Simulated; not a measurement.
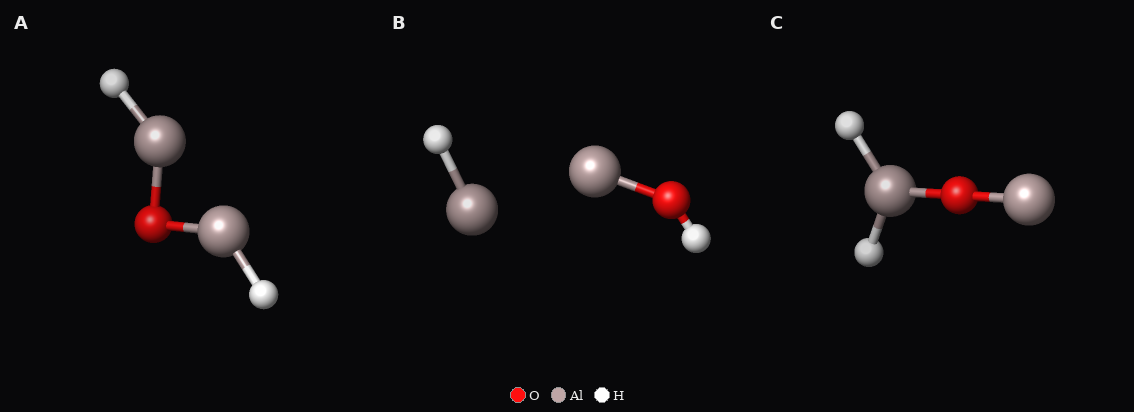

3 stationary structures of one formula. Geometries: PBE0-D4/def2-TZVP. Electronic energies: RHF-CCSD(T) (frozen core)/def2-TZVPP, without zero-point energy. No frequency run is at hand to confirm each as a minimum.

**Which is lowest in energy, and by how much?**

C is lowest; A lies 147.4 kJ/mol above it (C2v), B lies 244.3 kJ/mol above it (Cs).

Run times: 3 timed runs behind this (CCSD(T)/def2-TZVPP; inputs of 5 atoms) took 3.2 to 4.2 s of wall time each, on 2 threads of Intel Xeon 6975P-C. The hosts were shared, and the program was a development build.
